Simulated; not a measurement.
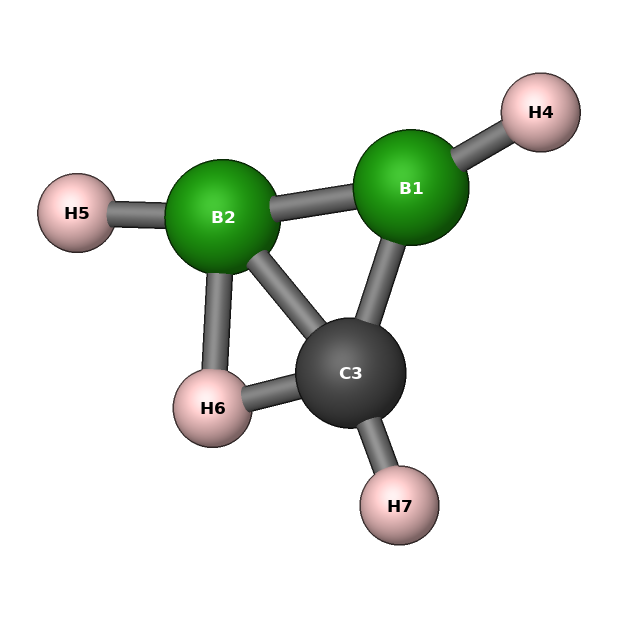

The questions are on Mulliken charges. Computed geometry: PBE0-D4/def2-TZVP optimisation. No frequency run is at hand to confirm it as a minimum. Method: RKS PBE0-D4/def2-TZVP.

> Which atom carries the highest charge (most positive or least negative)?

H6 (0.25 e).

> And the lowest?

C3 (−0.26 e).

Give the Mulliken charges atom by atom.

```json
{"atom": "B1", "value (e)": "−0.13"}
{"atom": "B2", "value (e)": "−0.17"}
{"atom": "C3", "value (e)": "−0.26"}
{"atom": "H4", "value (e)": "0.05"}
{"atom": "H5", "value (e)": "0.08"}
{"atom": "H6", "value (e)": "0.25"}
{"atom": "H7", "value (e)": "0.17"}
```

Mulliken values depend strongly on the basis set and can even reverse the polarity of a bond.

Timing: a run of the PBE0-D4/def2-TZVP calculation behind this (7 atoms in its input) took 22 s on 2 threads of Intel Xeon Platinum 8259CL. The host was shared, so the time is rough. The program was a development build.
